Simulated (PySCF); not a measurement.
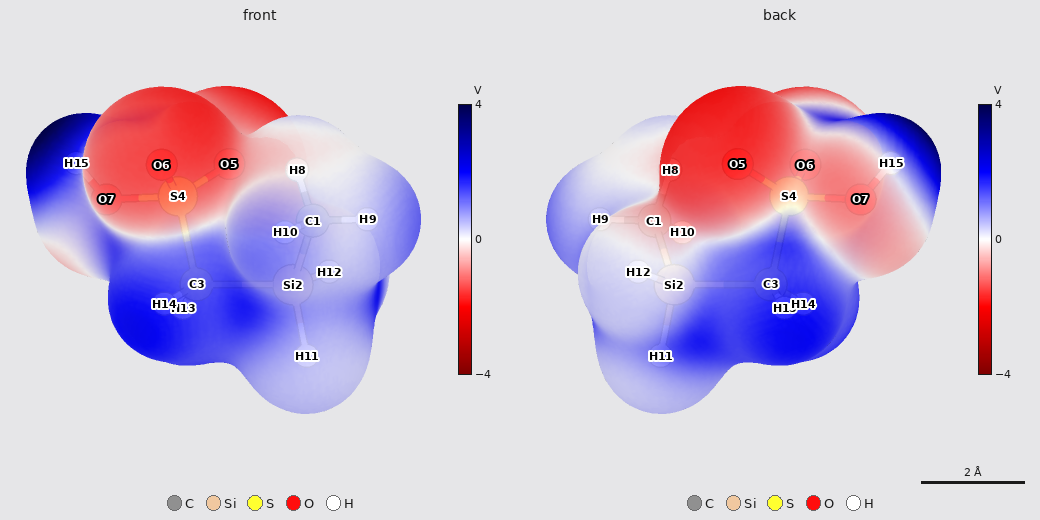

C$_{2}$H$_{8}$O$_{3}$SSi. The electrostatic potential painted on the density surface at 0.004 e/bohr³, seen from the front and from behind; the colour scale runs from red (negative) to blue (positive).

Geometry: GFN2-xTB.

Computed with PySCF 2.14.0, KT2/pcSseg-1, SCF density, in a acetone solvent model, non-relativistic.

```xyz
15

C     1.8270    0.9636   -0.1288
Si    1.2540   -0.8357   -0.1641
C    -0.5099   -0.9530    0.5422
S    -1.3667    0.3107   -0.3308
O    -1.0200    0.2635   -1.7172
O    -1.2733    1.5782    0.3308
O    -2.9061   -0.1866   -0.1619
H     1.1553    1.5685   -0.7317
H     2.8358    1.0811   -0.5148
H     1.8088    1.3686    0.8807
H     2.0521   -1.6722    0.7529
H     1.2587   -1.4375   -1.4974
H    -1.0163   -1.8757    0.2994
H    -0.6122   -0.7325    1.5951
H    -3.4915    0.5670   -0.0737
```

Where is the surface potential most negative and most positive?

Answer. The most negative region (about −1.8 V) lies over O5, the most positive (about +3.8 V) over H15. O5 is a likely acceptor of a hydrogen bond.

How polar is the molecule by this calculation?

Answer. Its dipole moment is 3.13 D.

Cost: the KT2/pcSseg-1 NMR shielding run behind this (15 atoms in its input) took 25 s on one thread of Intel Xeon 6975P-C, with a peak memory of 0.91 GiB. The host was shared with other jobs, which can slow a run.
